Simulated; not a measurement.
## Run report: WH₈O, geometry relaxation (part 1 of 2)

The run: geometry relaxation of WH₈O. Method and program: RKS BLYP/def2-SVP.

The input holds or restrains some coordinates. It belongs to a series of runs on one base structure; here: pulled along the bonds that form and break, towards end B. Figures and captions count atoms from 1; the log counts them from 0 in places.

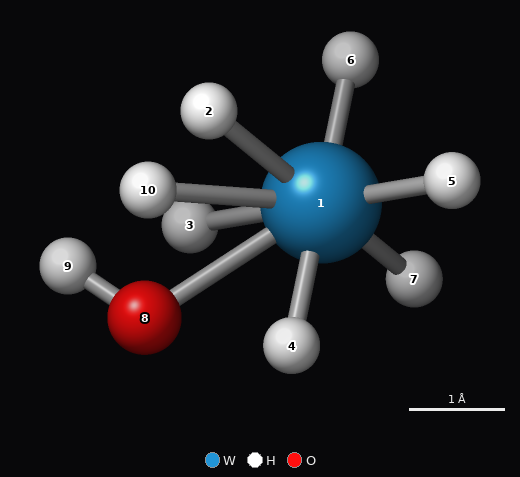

The starting structure (ball-and-stick view, seen at a tilt; atoms are numbered from 1 in the order of the input). Sticks mark near contacts. Bond lengths as drawn: H–O 1.01 Å, H–W 1.72 to 2.20 Å and O–W 2.24 Å.

Input:
```yaml
crystal:
  periodic: [false, false, false]
  atoms:
    - { symbol: W, position_ang: [0.0, 0.0, 0.0] }
    - { symbol: H, position_ang: [0.0, 0.0, 2.07] }
    - { symbol: H, position_ang: [1.72, 0.0, 0.0] }
    - { symbol: H, position_ang: [0.0, 1.72, 0.0] }
    - { symbol: H, position_ang: [-1.72, 0.0, 0.0] }
    - { symbol: H, position_ang: [0.0, -1.72, 0.0] }
    - { symbol: H, position_ang: [0.0, 0.0, -1.72] }
    - { symbol: O, position_ang: [1.4721, 1.5335, 0.7063] }
    - { symbol: H, position_ang: [2.2027, 1.0805, 1.2365] }
    - { symbol: H, position_ang: [0.7317, 0.7622, 1.9256] }
basis:
  gaussian: { orbitals: def2-SVP }
hamiltonian:
  xc: blyp
relax:
  f_tol: 0.15
  max_steps: 25
  restrain:
    - { distance: [0, 7], at: 1.94, k: 30.0 }
    - { distance: [9, 1], at: 0.66, k: 30.0 }
    - { distance: [0, 1], at: 2.92, k: 30.0 }
    - { distance: [9, 7], at: 2.21, k: 30.0 }
```

Run on 1 thread of Arm Neoverse V1, 24 GiB of memory available, shared host.

Launch command:
```bash
dft run input.yaml --threads 1 --pin off --max-ram 2048MiB --backend cpu --events-out ev --progress --plain --runs-dir out
```

What the program printed:
```
The last accepted step is kept in [file] (removed where the run ends without a failure and the disk answers)
Engine: dft, aarch64-unknown-linux-gnu
Functional definition: BLYP
  parameter beta = 0.0042
  parameter a = 0.04918
  parameter b = 0.132
  parameter c = 0.2533
  parameter d = 0.349
  exchange = b88_x(beta = beta)
  correlation = lyp_c(a = a, b = b, c = c, d = d)
914 factors; their error is unknown
mean field evaluation 1: about -3982.3252 eV, gradient 6.0e1 eV
mean field evaluation 2: about -3751.7055 eV, gradient 2.6e2 eV
mean field evaluation 4: about -3983.0093 eV, gradient 5.4e1 eV
mean field evaluation 8: about -3986.5172 eV, gradient 3.0e1 eV
mean field evaluation 16: about -3990.2843 eV, gradient 1.3e-1 eV
mean field evaluation 32: about -3985.7811 eV, gradient 2.7e1 eV
mean field evaluation 64: about -3990.0621 eV, gradient 3.3e0 eV
mean field -3990.23126006 eV, -146.6382941313 hartree, gradient 9.5e-6 eV, S^2 0.000000; 8 other end points of the search recorded, 0 dependent functions left out
the calculation of the forces begins
reference -3990.23166320 eV, -146.6383089464 hartree; 15, 15 occupied and 71, 71 virtual orbitals, 914 factors
relax step   1: F+E_penalty+E_count = -3990.23126006 eV  Δ(F+E_penalty+E_count) = +0.000e0 eV  max|allowed force component| = 5.566e0 eV/Å  E_restraint = 19.85681853 eV  max|allowed force component, restraints' pulls added| = 2.427e1 eV/Å  Δτ_max = 0.0000 Å  (293 SCF iters, accepted)
  distance W 0 - O 7 = 2.2400 Å
  distance H 9 - H 1 = 1.0664 Å
  distance W 0 - H 1 = 2.0700 Å
  distance H 9 - O 7 = 1.6217 Å
these checks for a lower state are left out or cut short: starts, cluster_reference, orbital_swaps, neighbouring_geometries, increment
914 factors; their error is unknown
mean field evaluation 96: about -3991.7624 eV, gradient 4.2e-3 eV
mean field -3991.76244603 eV, -146.6945641780 hartree, gradient 8.0e-5 eV, S^2 0.000000; 0 other end points of the search recorded, 0 dependent functions left out
[... from here on the field's lines of each further geometry are left out, up to the last ...]
relax step   2: F+E_penalty+E_count = -3991.76244603 eV  Δ(F+E_penalty+E_count) = -1.531e0 eV  max|allowed force component| = 2.992e0 eV/Å  E_restraint = 7.96015914 eV  max|allowed force component, restraints' pulls added| = 1.743e1 eV/Å  Δτ_max = 0.1948 Å  (74 SCF iters, accepted)
relax step   3: F+E_penalty+E_count = -3992.85446772 eV  Δ(F+E_penalty+E_count) = -1.092e0 eV  max|allowed force component| = 4.886e0 eV/Å  E_restraint = 2.18137234 eV  max|allowed force component, restraints' pulls added| = 8.419e0 eV/Å  Δτ_max = 0.1948 Å  (45 SCF iters, accepted)
relax step   4: F+E_penalty+E_count = -3994.72407347 eV  Δ(F+E_penalty+E_count) = -1.870e0 eV  max|allowed force component| = 3.164e0 eV/Å  E_restraint = 0.15409901 eV  max|allowed force component, restraints' pulls added| = 3.164e0 eV/Å  Δτ_max = 0.1949 Å  (46 SCF iters, accepted)
relax step   5: F+E_penalty+E_count = -3995.91669678 eV  Δ(F+E_penalty+E_count) = -1.193e0 eV  max|allowed force component| = 2.087e0 eV/Å  E_restraint = 0.08480746 eV  max|allowed force component, restraints' pulls added| = 3.317e0 eV/Å  Δτ_max = 0.1950 Å  (36 SCF iters, accepted)
relax step   6: F+E_penalty+E_count = -3996.71047735 eV  Δ(F+E_penalty+E_count) = -7.938e-1 eV  max|allowed force component| = 1.345e0 eV/Å  E_restraint = 0.09572078 eV  max|allowed force component, restraints' pulls added| = 1.207e0 eV/Å  Δτ_max = 0.1949 Å  (38 SCF iters, accepted)
relax step   7: F+E_penalty+E_count = -3996.98543061 eV  Δ(F+E_penalty+E_count) = -2.750e-1 eV  max|allowed force component| = 1.885e0 eV/Å  E_restraint = 0.07021873 eV  max|allowed force component, restraints' pulls added| = 1.291e0 eV/Å  Δτ_max = 0.1991 Å  (38 SCF iters, accepted)
relax step   8: F+E_penalty+E_count = -3997.06754882 eV  Δ(F+E_penalty+E_count) = -8.212e-2 eV  max|allowed force component| = 1.423e0 eV/Å  E_restraint = 0.07109190 eV  max|allowed force component, restraints' pulls added| = 9.259e-1 eV/Å  Δτ_max = 0.1324 Å  (33 SCF iters, accepted)
relax step   9: F+E_penalty+E_count = -3997.12239896 eV  Δ(F+E_penalty+E_count) = -5.485e-2 eV  max|allowed force component| = 1.149e0 eV/Å  E_restraint = 0.06596517 eV  max|allowed force component, restraints' pulls added| = 2.165e-1 eV/Å  Δτ_max = 0.1716 Å  (39 SCF iters, accepted)
relax step  10: F+E_penalty+E_count = -3997.12755232 eV  Δ(F+E_penalty+E_count) = -5.153e-3 eV  max|allowed force component| = 1.389e0 eV/Å  E_restraint = 0.06280370 eV  max|allowed force component, restraints' pulls added| = 2.638e-1 eV/Å  Δτ_max = 0.1549 Å  (39 SCF iters, accepted)
relax step  11: F+E_penalty+E_count = -3997.17245164 eV  Δ(F+E_penalty+E_count) = -4.490e-2 eV  max|allowed force component| = 7.255e-1 eV/Å  E_restraint = 0.10020755 eV  max|allowed force component, restraints' pulls added| = 7.850e-1 eV/Å  Δτ_max = 0.1224 Å  (37 SCF iters, accepted)
relax step  12: F+E_penalty+E_count = -3997.19853381 eV  Δ(F+E_penalty+E_count) = -2.608e-2 eV  max|allowed force component| = 1.172e0 eV/Å  E_restraint = 0.06295488 eV  max|allowed force component, restraints' pulls added| = 2.959e-1 eV/Å  Δτ_max = 0.1997 Å  (38 SCF iters, accepted)
relax step  13: F+E_penalty+E_count = -3997.32185001 eV  Δ(F+E_penalty+E_count) = -1.233e-1 eV  max|allowed force component| = 9.992e-1 eV/Å  E_restraint = 0.08012298 eV  max|allowed force component, restraints' pulls added| = 5.710e-1 eV/Å  Δτ_max = 0.1861 Å  (39 SCF iters, accepted)
relax step  14: F+E_penalty+E_count = -3997.53345507 eV  Δ(F+E_penalty+E_count) = -2.116e-1 eV  max|allowed force component| = 8.230e-1 eV/Å  E_restraint = 0.09249551 eV  max|allowed force component, restraints' pulls added| = 8.376e-1 eV/Å  Δτ_max = 0.1947 Å  (38 SCF iters, accepted)
relax step  15: F+E_penalty+E_count = -3997.77098667 eV  Δ(F+E_penalty+E_count) = -2.375e-1 eV  max|allowed force component| = 8.372e-1 eV/Å  E_restraint = 0.08122114 eV  max|allowed force component, restraints' pulls added| = 9.909e-1 eV/Å  Δτ_max = 0.1965 Å  (37 SCF iters, accepted)
relax step  16: F+E_penalty+E_count = -3997.87015355 eV  Δ(F+E_penalty+E_count) = -9.917e-2 eV  max|allowed force component| = 1.095e0 eV/Å  E_restraint = 0.06469195 eV  max|allowed force component, restraints' pulls added| = 1.161e0 eV/Å  Δτ_max = 0.1984 Å  (37 SCF iters, accepted)
relax step  17: F+E_penalty+E_count = -3997.93597850 eV  Δ(F+E_penalty+E_count) = -6.582e-2 eV  max|allowed force component| = 9.136e-1 eV/Å  E_restraint = 0.08679668 eV  max|allowed force component, restraints' pulls added| = 8.212e-1 eV/Å  Δτ_max = 0.1429 Å  (37 SCF iters, accepted)
relax step  18: F+E_penalty+E_count = -3997.95263135 eV  Δ(F+E_penalty+E_count) = -1.665e-2 eV  max|allowed force component| = 1.051e0 eV/Å  E_restraint = 0.08062383 eV  max|allowed force component, restraints' pulls added| = 4.405e-1 eV/Å  Δτ_max = 0.0954 Å  (31 SCF iters, accepted)
relax step  19: F+E_penalty+E_count = -3997.92452208 eV  Δ(F+E_penalty+E_count) = +2.811e-2 eV  max|allowed force component| = 1.336e0 eV/Å  E_restraint = 0.06566353 eV  max|allowed force component, restraints' pulls added| = 3.984e-1 eV/Å  Δτ_max = 0.1990 Å  (38 SCF iters, rejected (line search))
relax step  20: F+E_penalty+E_count = -3997.94718327 eV  Δ(F+E_penalty+E_count) = +5.448e-3 eV  max|allowed force component| = 1.366e0 eV/Å  E_restraint = 0.06365103 eV  max|allowed force component, restraints' pulls added| = 2.174e-1 eV/Å  Δτ_max = 0.0995 Å  (33 SCF iters, accepted)
the calculation of the forces begins
reference -3997.95204690 eV, -146.9220278144 hartree; 15, 15 occupied and 71, 71 virtual orbitals, 914 factors
relax step  21: F+E_penalty+E_count = -3997.95165320 eV  Δ(F+E_penalty+E_count) = -4.470e-3 eV  max|allowed force component| = 1.364e0 eV/Å  E_restraint = 0.06338152 eV  max|allowed force component, restraints' pulls added| = 7.484e-2 eV/Å  Δτ_max = 0.0387 Å  (31 SCF iters, accepted)
  distance W 0 - O 7 = 1.9216 Å
  distance H 9 - H 1 = 0.7213 Å
  distance W 0 - H 1 = 2.9221 Å
  distance H 9 - O 7 = 2.2209 Å
914 factors; their error is unknown
mean field evaluation 256: about -3997.9775 eV, gradient 2.3e0 eV
```

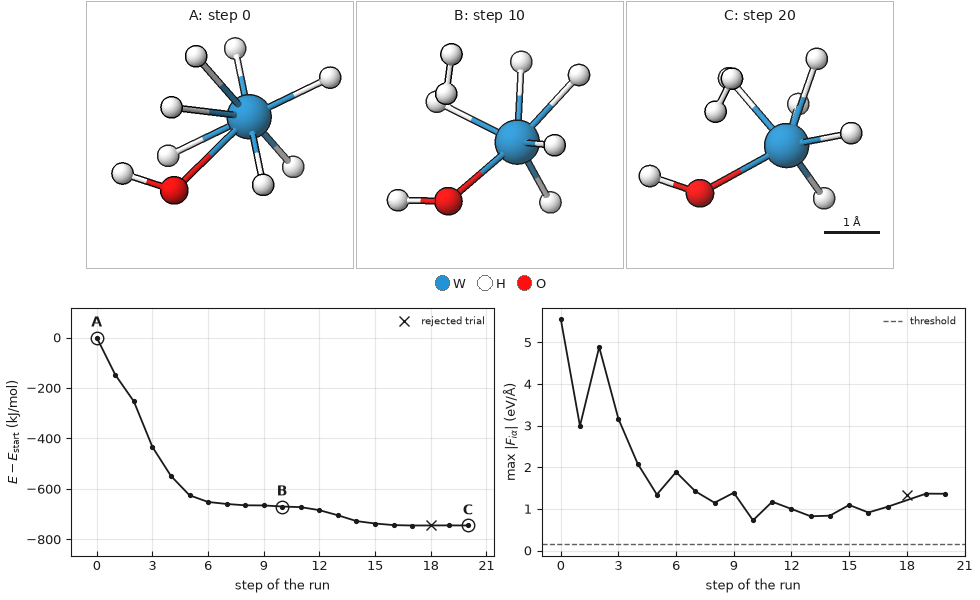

Frames of the restrained relaxation (ball-and-stick view, seen at an oblique angle) above the curves, on which the letters mark them (the first geometry is step 0 here and step 1 in the log).

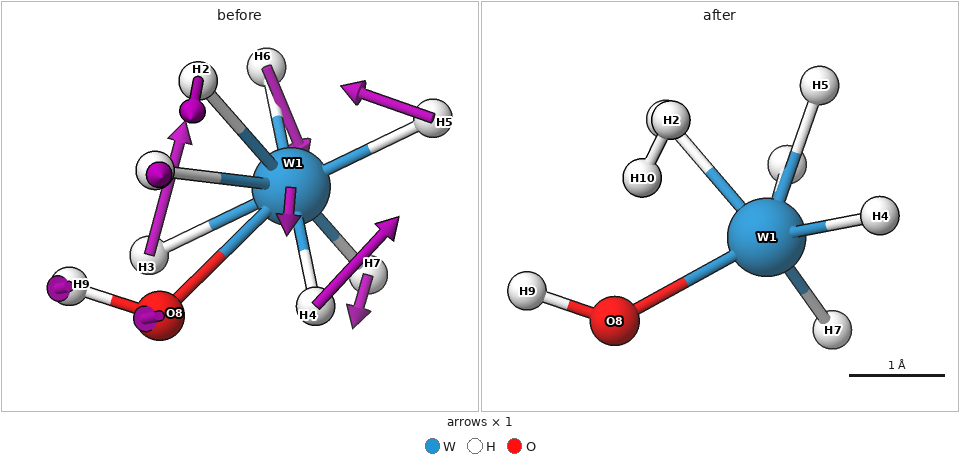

Before (left) and after (right) the restrained relaxation, at one scale (ball-and-stick view, seen at an oblique angle). The pink arrows give the displacements, at true length. The atom that moves furthest after the best rigid fit is H3 (1.48 Å). Largest moves by element: H 1.48 Å, O 0.59 Å, W 0.53 Å. Among the contacts that change: W1–H2 2.070 → 2.922 Å, W1–H10 2.196 → 2.643 Å, H2–H10 1.066 → 0.721 Å, W1–O8 2.240 → 1.922 Å. New bonds form: H2–H10 (1.07 → 0.72 Å). Bonds break: W1–H2 (2.07 → 2.92 Å). Among the angles that change: H3–W1–H5 180.0° → 62.8°, H4–W1–O8 46.8° → 114.4°, H4–W1–H6 180.0° → 118.7°. After 20 geometry steps the energy has fallen by 744.9 kJ/mol. The largest force component goes from 5.6 to 1.4 eV/Å. The line search rejected the trial step at point 18 (counted from 0) and went back. (Atoms are counted from 1 in the order of the input.)
